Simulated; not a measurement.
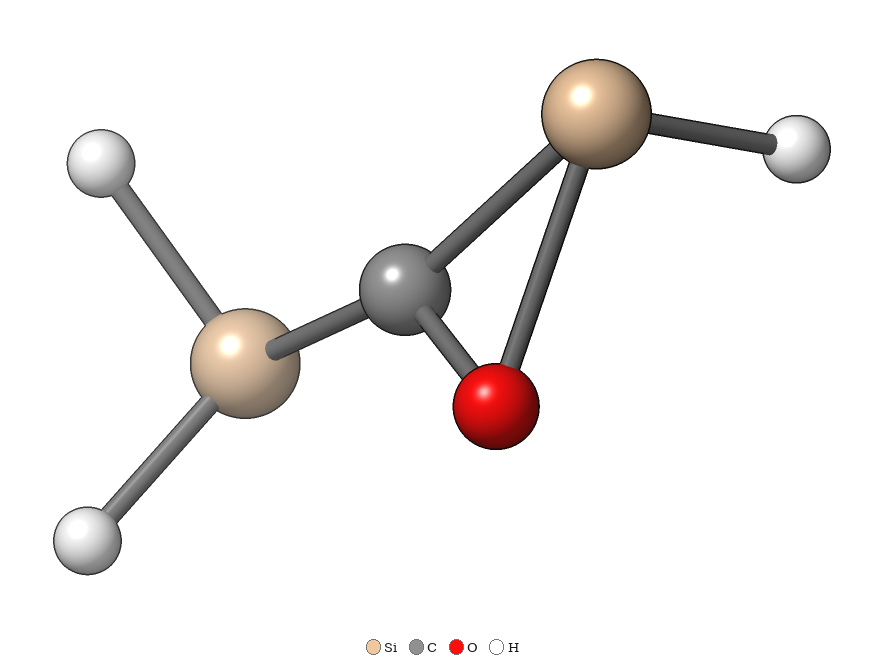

State: charge −1, singlet. The computed structure is the end point of a PBE0-D4/def2-TZVPD optimisation. No frequency run is at hand to confirm it as a minimum. Level of theory: RKS PBE0-D4/def2-TZVPPD.

Q: What is the dispersion correction?

A: −17.8 kJ/mol.

Q: Estimate the HOMO energy (Kohn–Sham orbital).

A: −1.26 eV.

The PBE0-D4/def2-TZVPPD run behind this (7 atoms in its input) took 3.5 s on 2 threads of Arm Neoverse V2. The host was shared, and the program was a development build.
